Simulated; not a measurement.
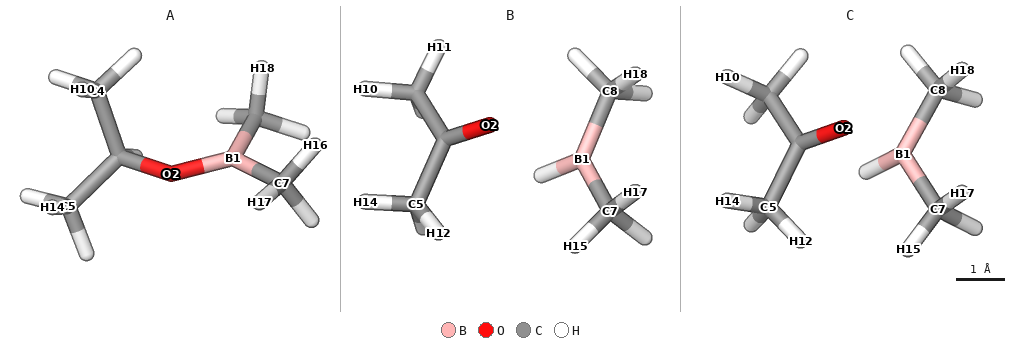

Three geometries of C₅H₁₃BO: a saddle point and the two relaxed ends that it joins, in shuffled order. The picture is a stick view, seen at a tilt. Sticks join atoms that are closer than about 1.2 times the sum of their covalent radii (a little more with hydrogen).

Stationary points at PBE0-D4/def2-TZVP, single-point energies with wB97X-V, r2SCAN-D4, RPA@PBE, SPW92 (LDA), CCSD(T)/CBS, r2SCAN0-D4 (def2-TZVPP where no basis is named). The energies are electronic, without zero-point or thermal terms, and both ends are the relaxed geometries reached downhill from the saddle, with any fragments still in contact. CCSD(T)/CBS stands for a frozen-core estimate: MP2 correlation extrapolated from def2-TZVPP and def2-QZVPP, CCSD(T) minus MP2 from the smaller set.

Which frame is the transition state, what reaction does it lead through, and what barrier is to be expected?

Frame C is the saddle point. Counted by bonded pieces, A holds C₅H₁₃BO and B holds C₂H₇B + C₃H₆O. From A over the saddle to B, a bond forms: B–H (2.64 → 1.23 → 1.21 Å). Bonds break: B–O (1.36 → 1.84 → 2.66 Å), C–H (1.10 → 2.07 → 2.80 Å). The saddle has one imaginary mode, 247i cm⁻¹. With wB97X-V the barrier is 2.27 eV from A and 0.25 eV from B, and B lies 2.02 eV above A. By Pauling bond orders of the changing bonds the saddle lies closer to B, the higher end, as Hammond's postulate suggests.

| level | barrier from A (eV) | barrier from B (eV) | B less A (eV) |
| --- | --- | --- | --- |
| wB97X-V | 2.27 | 0.25 | 2.02 |
| r2SCAN-D4 | 2.15 | 0.15 | 2.00 |
| RPA@PBE | 2.27 | 0.29 | 1.98 |
| SPW92 (LDA) | 2.19 | −0.18 | 2.37 |
| CCSD(T)/CBS | 2.31 | 0.24 | 2.07 |
| r2SCAN0-D4 | 2.27 | 0.16 | 2.10 |

Against CCSD(T)/CBS, wB97X-V comes closest on the barrier from A (−0.04 eV) and r2SCAN-D4 misses most (−0.16 eV).

Cost: 17 of the runs behind this (inputs of 20 atoms) took 15 s to 6 min of wall time each (median 18 s), on one NVIDIA H100 GPU, with 2 threads (processor not recorded). Of these: r2SCAN-D4/def2-TZVPP (3 runs), 15 to 24 s each; r2SCAN0-D4/def2-TZVPP (3 runs), 15 to 17 s each; wB97X-V/def2-TZVPP (3 runs), 15 to 18 s each; PBE0-D4/def2-TZVP vibrational analysis (2 runs), 3.7 to 6 min each. The times give a sense of scale, and aren't a controlled comparison. Some GPUs were shared with other jobs. The program was a development build.
